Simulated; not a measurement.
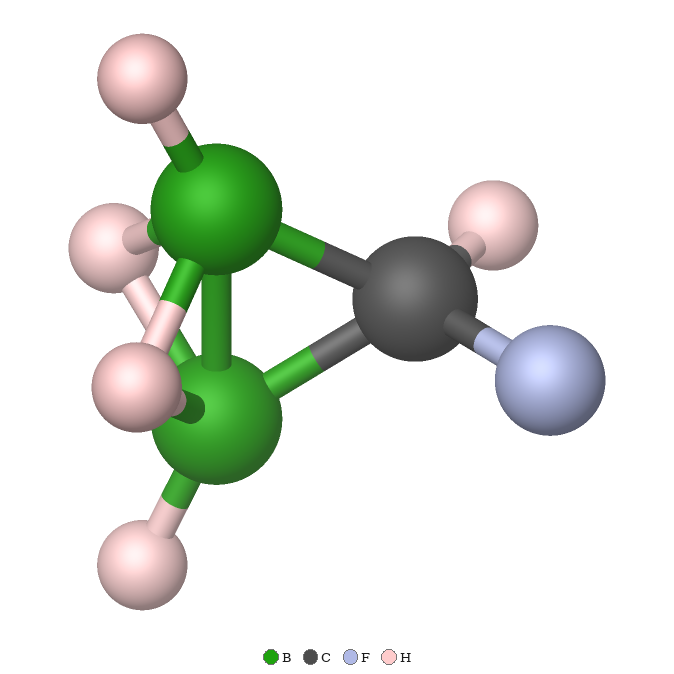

A ball-and-stick model of a molecule. Every bond is drawn as one stick, whatever its order.

The computed structure is the end point of a PBE0-D4/def2-TZVP optimisation. No frequency run is at hand to confirm it as a minimum.

Q: Count the atoms of each element.

A: CH₅B₂F, 9 atoms: 1 carbon, 5 hydrogen, 2 boron and 1 fluorine.

Q: How many sets of symmetry-equivalent atoms are there?

A: 7: 2 B, 1 C, 1 F, 1 H, 2 H, 1 H, 1 H.

Timing: the PBE0-D4/def2-TZVP run behind this (9 atoms in its input) needed 15 s of wall time on 2 threads of Arm Neoverse V2. The host was shared, and the program was a development build.
